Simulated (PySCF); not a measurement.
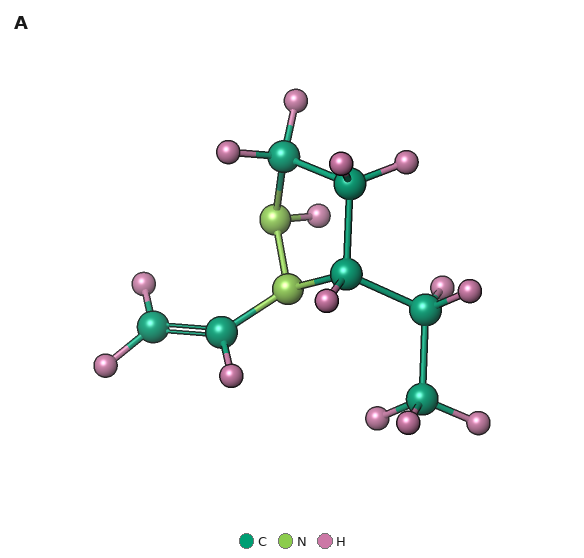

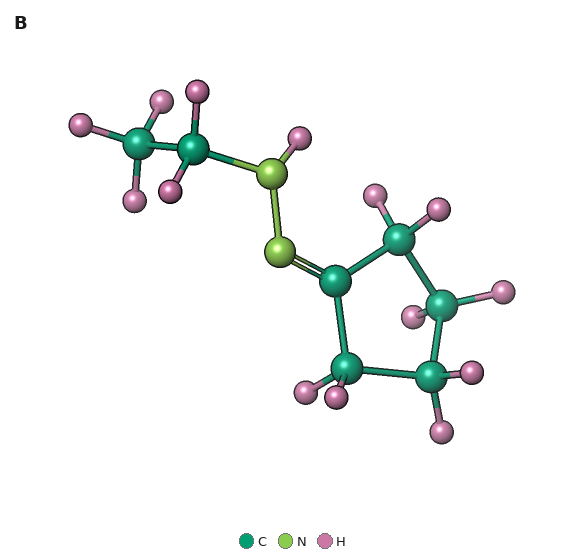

2 stationary structures of one formula. Geometries: GFN2-xTB. Electronic energies: PBE0/pcSseg-1 (PySCF 2.14.0), without zero-point energy. No frequency run is at hand to confirm each as a minimum. Each is one conformer, not always the lowest.

### How are they related?

They are constitutional isomers of C7H14N2: A `C=CN1NCC[C@@H]1CC`, B `CCNN=C1CCCC1`.

### Rank them by energy, lowest first.

B is lowest; A lies 63.8 kJ/mol above it.

Run times: of two timed runs behind this (PBE0/pcSseg-1 NMR shielding; inputs of 23 atoms), the shorter took 2.2 min of wall time and the longer 2.3 min, on one thread (processor not recorded).
